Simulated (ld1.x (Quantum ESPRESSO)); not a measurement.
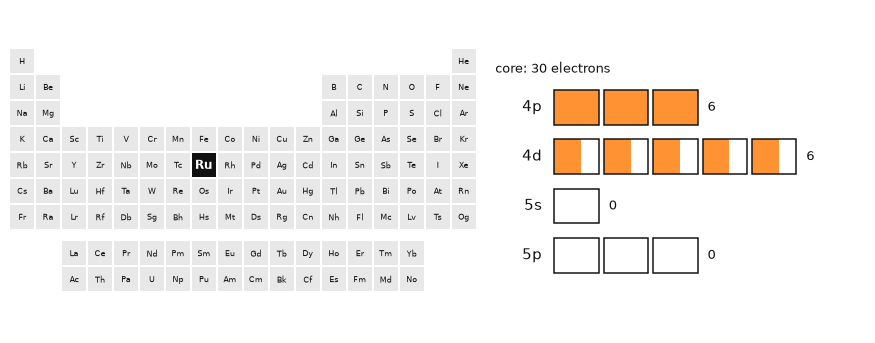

**Figure 1.** Left, the place of ruthenium in the periodic table; right, the valence shells of the reference configuration: a box for each of the 2l + 1 orbitals, shaded by the share of the shell that is filled, with the electron count at the right.

## Ru: pseudopotential generation (part 1 of 2)

- system: ruthenium (Ru, Z = 44), core [Ar] 3d10 4s2, reference valence 4p6 4d6 5s0 5p0 (an ion of charge +2), valence charge 14.
- method: PAW potential, revPBE, non-relativistic, made with ld1.x (Quantum ESPRESSO) 7.5

**The input**
```
 &input
   title='Ru', zed=44., rel=0, dft='REVPBE', iswitch=3,
   config='[Kr] 4d6 5s0 5p0',
   nld=3, rlderiv=2.50, eminld=-7.0, emaxld=5.0, deld=0.02
 /
 &inputp
   pseudotype=3, lpaw=.true., tm=.true., lloc=-1, rcloc=1.30,
   nlcc=.true., new_core_ps=.true.,
   which_augfun='PSQ', rmatch_augfun_nc=.true.,
   file_pseudopw='Ru.UPF', file_wfcaegen='ae.wfc', file_wfcncgen='nc.wfc', file_beta='beta', file_chi='chi', file_wfcusgen='us.wfc'
 /
6
5S  1  0   0.00   0.00  1.95  2.30  0.0
5S  1  0   0.00  -0.15  1.95  2.30  0.0
4P  2  1   6.00   0.00  1.50  1.60  0.0
5P  3  1   0.00   0.00  1.50  1.60  0.0
4D  3  2   6.00   0.00  1.00  1.25  0.0
4D  3  2   0.00  -1.35  1.00  1.25  0.0
 &test
   configts(1)='4p6 4d6 5s0 5p0'
 /
```

**Input of the test run**
```
 &input
   title='Ru', zed=44., rel=0, dft='REVPBE', iswitch=2,
   config='[Kr] 4d6 5s0 5p0'
 /
 &test
   file_pseudo='Ru.UPF', nconf=8,
   configts(1)='4p6 4d6 5s0 5p0',
   configts(2)='4p6 4d7 5s1 5p0',
   configts(3)='4p6 4d7 5s0 5p0',
   configts(4)='4p6 4d5 5s0 5p0',
   configts(5)='4p6 4d6 5s1 5p1',
   configts(6)='4p6 4d7.5 5s0.5 5p0',
   configts(7)='4p6 4d7 5s0.5 5p0',
   configts(8)='4p6 4d6 5s1 5p0'
 /
```

Hardware: 1 CPU thread, shared host.

Command:
```bash
ld1.x < Ru.in > Ru.out
```

**Log**
```
     Program LD1 v.7.5
     --------------------------- All-electron run ----------------------------

     Ru

     atomic number is 44.00
     dft =REVPBE   lsd =0 sic =0 latt =0  beta=0.20 tr2=1.0E-14
     Exchange-correlation= REVPBE
                           (   1   4   4   4   0   0   0)
     mesh =1233 r(mesh) = 101.06970 a.u. xmin = -7.00 dx = 0.01250
     1 Ry =  13.60569312 eV

     n l     nl                  e(Ry)          e(Ha)          e(eV)
     1 0     1S 1( 2.00)     -1569.4086      -784.7043    -21352.8923
     2 0     2S 1( 2.00)      -222.7942      -111.3971     -3031.2700
     2 1     2P 1( 6.00)      -206.2172      -103.1086     -2805.7273
     3 0     3S 1( 2.00)       -40.3031       -20.1516      -548.3520
     3 1     3P 1( 6.00)       -33.8022       -16.9011      -459.9028
     4 0     4S 1( 2.00)        -6.7268        -3.3634       -91.5230
     4 1     4P 1( 6.00)        -4.7893        -2.3946       -65.1616
     3 2     3D 1(10.00)       -21.8538       -10.9269      -297.3368
     4 2     4D 1( 6.00)        -1.7919        -0.8960       -24.3802
     5 0     5S 1( 0.00)        -1.3393        -0.6697       -18.2226
     5 1     5P 1( 0.00)        -0.9711        -0.4856       -13.2131

     final scf error:  1.8E-15 reached in  26 iterations

     Etot =   -8884.893927 Ry,   -4442.446963 Ha, -120885.140195 eV

     Ekin =    8880.949143 Ry,    4440.474572 Ha,  120831.468681 eV
     Encl =  -21092.242013 Ry,  -10546.121007 Ha, -286974.572105 eV
     Eh   =    3587.187374 Ry,    1793.593687 Ha,   48806.170590 eV
     Exc  =    -260.788431 Ry,    -130.394215 Ha,   -3548.207361 eV

     normalization and overlap integrals

     s(1S/1S) =  1.000000  <r> =   0.0346  <r2> =    0.0016  r(max) =   0.0230
     s(2S/2S) =  1.000000  <r> =   0.1509  <r2> =    0.0268  r(max) =   0.1276
     s(2P/2P) =  1.000000  <r> =   0.1291  <r2> =    0.0203  r(max) =   0.1006
     s(3S/3S) =  1.000000  <r> =   0.4147  <r2> =    0.1967  r(max) =   0.3737
     s(3P/3P) =  1.000000  <r> =   0.4082  <r2> =    0.1935  r(max) =   0.3600
     s(4S/4S) =  1.000000  <r> =   1.0449  <r2> =    1.2362  r(max) =   0.9425
     s(4P/4P) =  1.000000  <r> =   1.1323  <r2> =    1.4668  r(max) =   0.9909
     s(3D/3D) =  1.000000  <r> =   0.3835  <r2> =    0.1759  r(max) =   0.3022
     s(4D/4D) =  1.000000  <r> =   1.5089  <r2> =    2.7203  r(max) =   1.1803
     s(5S/5S) =  1.000000  <r> =   2.8473  <r2> =    9.1166  r(max) =   2.4988
     s(5P/5P) =  1.000000  <r> =   3.3836  <r2> =   12.8809  r(max) =   2.9767

     ------------------------ End of All-electron run ------------------------

     --------------------- Generating PAW atomic setup --------------------

      Generating local potential from pseudized AE potential:
      Matching radius rcloc =   1.3000

      Local pseudo, rcloc= 1.304 Estimated cut-off energy=    14.24 Ry

      Computing core charge for nlcc:

       r > 0.70 : true rho core
      Core charge pseudized with two Bessel functions
      Integrated core pseudo-charge :  15.60
      Wfc-us  5S rcutus= 2.318  Estimated cut-off energy=     7.96 Ry
      Wfc-us  5S rcutus= 2.318  Estimated cut-off energy=     9.58 Ry
      Wfc-us  4P rcutus= 1.593  Estimated cut-off energy=    32.88 Ry
      Wfc-us  5P rcutus= 1.593  Estimated cut-off energy=    58.33 Ry
      Wfc-us  4D rcutus= 1.241  Estimated cut-off energy=    72.40 Ry
      Wfc-us  4D rcutus= 1.241  Estimated cut-off energy=    73.24 Ry

     Required augmentation: PSQ   radius:    2.300000

     Q pseudized with Bessel functions
     Expected ecutrho=     395.8558 due to l1=  2   l2=  2

     Estimated PAW energy = -374.517626 Ryd

     The PAW screened D coefficients
     0.59750     0.67443     0.00000     0.00000     0.00000     0.00000
     0.67443     0.75953     0.00000     0.00000     0.00000     0.00000
     0.00000     0.00000     2.94962     1.65081     0.00000     0.00000
     0.00000     0.00000     1.65081     0.69075     0.00000     0.00000
     0.00000     0.00000     0.00000     0.00000     0.39809     0.32173
     0.00000     0.00000     0.00000     0.00000     0.32173     0.26029

     The PAW descreened D coefficients (US)
     1.69994     1.61935     0.00000     0.00000     0.00000     0.00000
     1.61935     1.53327     0.00000     0.00000     0.00000     0.00000
     0.00000     0.00000     1.67350    -0.35377     0.00000     0.00000
     0.00000     0.00000    -0.35377    -0.52830     0.00000     0.00000
     0.00000     0.00000     0.00000     0.00000     0.34978     0.28300
     0.00000     0.00000     0.00000     0.00000     0.28300     0.22938

     ------------------- End of pseudopotential generation -------------------

     --------------------------- All-electron run ----------------------------

     Ru

     atomic number is 44.00
     dft = SLA  PW   REVX PBC   lsd =0 sic =0 latt =0  beta=0.20 tr2=1.0E-14
     Exchange-correlation=  SLA  PW   REVX PBC
                           (   1   4   4   4   0   0   0)
     mesh =1233 r(mesh) = 101.06970 a.u. xmin = -7.00 dx = 0.01250
     1 Ry =  13.60569312 eV

     n l     nl                  e(Ry)          e(Ha)          e(eV)
     1 0     1S 1( 2.00)     -1569.4086      -784.7043    -21352.8923
     2 0     2S 1( 2.00)      -222.7942      -111.3971     -3031.2700
     2 1     2P 1( 6.00)      -206.2172      -103.1086     -2805.7273
     3 0     3S 1( 2.00)       -40.3031       -20.1516      -548.3520
     3 1     3P 1( 6.00)       -33.8022       -16.9011      -459.9028
     4 0     4S 1( 2.00)        -6.7268        -3.3634       -91.5230
     4 1     4P 1( 6.00)        -4.7893        -2.3946       -65.1616
     3 2     3D 1(10.00)       -21.8538       -10.9269      -297.3368
     4 2     4D 1( 6.00)        -1.7919        -0.8960       -24.3802
     5 0     5S 1( 0.00)        -1.3393        -0.6697       -18.2226
     5 1     5P 1( 0.00)        -0.9711        -0.4856       -13.2131

     final scf error:  1.8E-15 reached in  26 iterations

     Etot =   -8884.893927 Ry,   -4442.446963 Ha, -120885.140195 eV

     Ekin =    8880.949143 Ry,    4440.474572 Ha,  120831.468681 eV
     Encl =  -21092.242013 Ry,  -10546.121007 Ha, -286974.572105 eV
     Eh   =    3587.187374 Ry,    1793.593687 Ha,   48806.170590 eV
     Exc  =    -260.788431 Ry,    -130.394215 Ha,   -3548.207361 eV

     normalization and overlap integrals

     s(1S/1S) =  1.000000  <r> =   0.0346  <r2> =    0.0016  r(max) =   0.0230
     s(2S/2S) =  1.000000  <r> =   0.1509  <r2> =    0.0268  r(max) =   0.1276
     s(2P/2P) =  1.000000  <r> =   0.1291  <r2> =    0.0203  r(max) =   0.1006
     s(3S/3S) =  1.000000  <r> =   0.4147  <r2> =    0.1967  r(max) =   0.3737
     s(3P/3P) =  1.000000  <r> =   0.4082  <r2> =    0.1935  r(max) =   0.3600
     s(4S/4S) =  1.000000  <r> =   1.0449  <r2> =    1.2362  r(max) =   0.9425
     s(4P/4P) =  1.000000  <r> =   1.1323  <r2> =    1.4668  r(max) =   0.9909
     s(3D/3D) =  1.000000  <r> =   0.3835  <r2> =    0.1759  r(max) =   0.3022
     s(4D/4D) =  1.000000  <r> =   1.5089  <r2> =    2.7203  r(max) =   1.1803
     s(5S/5S) =  1.000000  <r> =   2.8473  <r2> =    9.1166  r(max) =   2.4988
     s(5P/5P) =  1.000000  <r> =   3.3836  <r2> =   12.8809  r(max) =   2.9767

     ------------------------ End of All-electron run ------------------------

     Computing logarithmic derivative in   2.51451
     Computing logarithmic derivative in   2.51451
     Computing the partial wave expansion
     R is outside the sphere for l=    0 j= 0.00
     R is outside the sphere for l=    0 j= 0.00
     R is outside the sphere for l=    1 j= 0.00
     R is outside the sphere for l=    1 j= 0.00
     R is outside the sphere for l=    2 j= 0.00
     R is outside the sphere for l=    2 j= 0.00

     ---------------------- Testing the pseudopotential ----------------------

     Ru

     atomic number is 44.00   valence charge is 14.00
     dft = SLA  PW   REVX PBC   lsd =0 sic =0 latt =0  beta=0.20 tr2=1.0E-14
     mesh =1233 r(mesh) = 101.06970 xmin = -7.00 dx = 0.01250

     n l     nl             e AE (Ry)        e PS (Ry)    De AE-PS (Ry)
     2 1     4P   1( 6.00)       -4.78929       -4.78929        0.00000
     3 2     4D   1( 6.00)       -1.79191       -1.79191        0.00000
     1 0     5S   1( 0.00)       -1.33933       -1.33933        0.00000
     3 1     5P   1( 0.00)       -0.97114       -0.97114        0.00000

     eps = 4.6E-17  iter =  1

     Etot =   -8884.893927 Ry,   -4442.446963 Ha, -120885.140195 eV
     Etotps =  -374.517626 Ry,    -187.258813 Ha,   -5095.571887 eV

     Ekin =     203.281088 Ry,     101.640544 Ha,    2765.780106 eV
     Encl =    -416.235901 Ry,    -208.117950 Ha,   -5663.177931 eV
     Ehrt =      99.225617 Ry,      49.612809 Ha,    1350.033299 eV
     Ecxc =    -260.788431 Ry,    -130.394215 Ha,   -3548.207361 eV
     (Ecc =     -54.768449 Ry,     -27.384225 Ha,    -745.162716 eV)

     ---------------------- End of pseudopotential test ----------------------
```

**Output of the test run (extracts)**
```
     ---------------------- Testing the pseudopotential ----------------------

     Ru

     atomic number is 44.00   valence charge is 14.00
     dft =SLA  PW   REVX PBC   lsd =0 sic =0 latt =0  beta=0.20 tr2=1.0E-14
     mesh =1233 r(mesh) = 101.06970 xmin = -7.00 dx = 0.01250

     n l     nl             e AE (Ry)        e PS (Ry)    De AE-PS (Ry)
     2 1     4P   1( 6.00)       -4.78929       -4.78929       -0.00000
     3 2     4D   1( 6.00)       -1.79191       -1.79191        0.00000
     1 0     5S   1( 0.00)       -1.33933       -1.33933        0.00000
     3 1     5P   1( 0.00)       -0.97114       -0.97114       -0.00000

     eps = 4.6E-17  iter =  1

     Etot =   -8884.893926 Ry,   -4442.446963 Ha, -120885.140193 eV
     Etotps =  -374.517626 Ry,    -187.258813 Ha,   -5095.571887 eV

     Ekin =     203.281088 Ry,     101.640544 Ha,    2765.780106 eV
     Encl =    -416.235901 Ry,    -208.117950 Ha,   -5663.177931 eV
     Ehrt =      99.225617 Ry,      49.612809 Ha,    1350.033299 eV
     Ecxc =    -260.788431 Ry,    -130.394215 Ha,   -3548.207361 eV
     (Ecc =     -54.768449 Ry,     -27.384225 Ha,    -745.162716 eV)

     ---------------------- End of pseudopotential test ----------------------

     ---------------------- Testing the pseudopotential ----------------------

     Ru

     atomic number is 44.00   valence charge is 14.00
     dft =SLA  PW   REVX PBC   lsd =0 sic =0 latt =0  beta=0.20 tr2=1.0E-14
     mesh =1233 r(mesh) = 101.06970 xmin = -7.00 dx = 0.01250

     n l     nl             e AE (Ry)        e PS (Ry)    De AE-PS (Ry)
     2 1     4P   1( 6.00)       -3.32329       -0.00367       -3.31961  !
     3 2     4D   1( 7.00)       -0.40184       -0.00000       -0.40184  !
     1 0     5S   1( 1.00)       -0.27903       -0.08279       -0.19625  !
     3 1     5P   1( 0.00)       -0.06464       -0.06464        0.00000

     eps = 7.9E-15  iter = 39

     Etot =   -8886.736176 Ry,   -4443.368088 Ha, -120910.205273 eV
     Etotps =  -239.235098 Ry,    -119.617549 Ha,   -3254.959332 eV
     dEtot_ae =      -1.842249 Ry
     dEtot_ps =     135.282528 Ry,   Delta E=    -137.124777 Ry

     Ekin =      -0.104811 Ry,      -0.052406 Ha,      -1.426029 eV
     Encl =       0.000000 Ry,       0.000000 Ha,       0.000000 eV
     Ehrt =       0.000000 Ry,       0.000000 Ha,       0.000000 eV
     Ecxc =    -239.130287 Ry,    -119.565144 Ha,   -3253.533303 eV
     (Ecc =     -54.768449 Ry,     -27.384225 Ha,    -745.162716 eV)

     ---------------------- End of pseudopotential test ----------------------

     ---------------------- Testing the pseudopotential ----------------------

     Ru

     atomic number is 44.00   valence charge is 14.00
     dft =SLA  PW   REVX PBC   lsd =0 sic =0 latt =0  beta=0.20 tr2=1.0E-14
     mesh =1233 r(mesh) = 101.06970 xmin = -7.00 dx = 0.01250

     n l     nl             e AE (Ry)        e PS (Ry)    De AE-PS (Ry)
     2 1     4P   1( 6.00)       -3.85655       -3.85465       -0.00190
     3 2     4D   1( 7.00)       -0.92852       -0.92761       -0.00092
     1 0     5S   1( 0.00)       -0.71966       -0.71966        0.00000
     3 1     5P   1( 0.00)       -0.43537       -0.43549        0.00012

     eps = 2.4E-15  iter = 11

     Etot =   -8886.242940 Ry,   -4443.121470 Ha, -120903.494457 eV
     Etotps =  -375.866008 Ry,    -187.933004 Ha,   -5113.917565 eV
     dEtot_ae =      -1.349014 Ry
     dEtot_ps =      -1.348382 Ry,   Delta E=      -0.000631 Ry

     Ekin =     204.929149 Ry,     102.464575 Ha,    2788.203114 eV
     Encl =    -429.848676 Ry,    -214.924338 Ha,   -5848.389180 eV
     Ehrt =     110.684596 Ry,      55.342298 Ha,    1505.940650 eV
     Ecxc =    -261.631077 Ry,    -130.815539 Ha,   -3559.672150 eV
     (Ecc =     -54.768449 Ry,     -27.384225 Ha,    -745.162716 eV)

     ---------------------- End of pseudopotential test ----------------------

     ---------------------- Testing the pseudopotential ----------------------

     Ru

     atomic number is 44.00   valence charge is 14.00
     dft =SLA  PW   REVX PBC   lsd =0 sic =0 latt =0  beta=0.20 tr2=1.0E-14
     mesh =1233 r(mesh) = 101.06970 xmin = -7.00 dx = 0.01250

     n l     nl             e AE (Ry)        e PS (Ry)    De AE-PS (Ry)
     2 1     4P   1( 6.00)       -5.84824       -5.85316        0.00492
     3 2     4D   1( 5.00)       -2.77369       -2.77707        0.00338
     1 0     5S   1( 0.00)       -2.04140       -2.04233        0.00093
     3 1     5P   1( 0.00)       -1.59926       -1.59972        0.00046

     eps = 6.5E-15  iter = 18

     Etot =   -8882.619833 Ry,   -4441.309917 Ha, -120854.199578 eV
     Etotps =  -372.242073 Ry,    -186.121036 Ha,   -5064.611406 eV
     dEtot_ae =       2.274093 Ry
     dEtot_ps =       2.275553 Ry,   Delta E=      -0.001460 Ry

     Ekin =     200.281729 Ry,     100.140865 Ha,    2724.971744 eV
     Encl =    -399.927703 Ry,    -199.963852 Ha,   -5441.293604 eV
     Ehrt =      87.149004 Ry,      43.574502 Ha,    1185.722608 eV
     Ecxc =    -259.745102 Ry,    -129.872551 Ha,   -3534.012154 eV
     (Ecc =     -54.768449 Ry,     -27.384225 Ha,    -745.162716 eV)

     ---------------------- End of pseudopotential test ----------------------
```

(Continued in part 2.) Outcome of the run: generated, with a ghost state.

Timing: the calculation behind this took 1.6 s of wall time on one thread (processor not recorded).
